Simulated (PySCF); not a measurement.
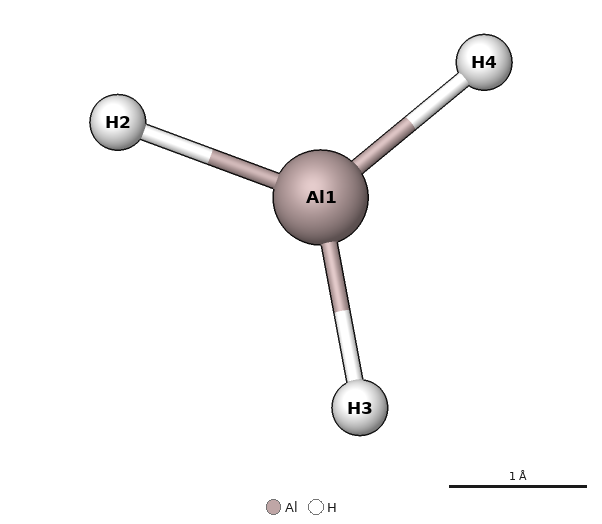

Atoms carry their numbers in the input. The computed structure is the end point of a PBE0-D4/def2-TZVP optimisation. No frequency run is at hand to confirm it as a minimum.

> What is the geometry at Al1?

Al1 has 3 neighbours (H2 at 1.59, H3 at 1.59, H4 at 1.59 Å); the arrangement is trigonal planar.

Timing: the PBE0-D4/def2-TZVP relaxation behind this (4 atoms in its input) needed 8.3 s of wall time on 4 threads of Arm Neoverse V1. The host was shared with other jobs, which can slow a run.
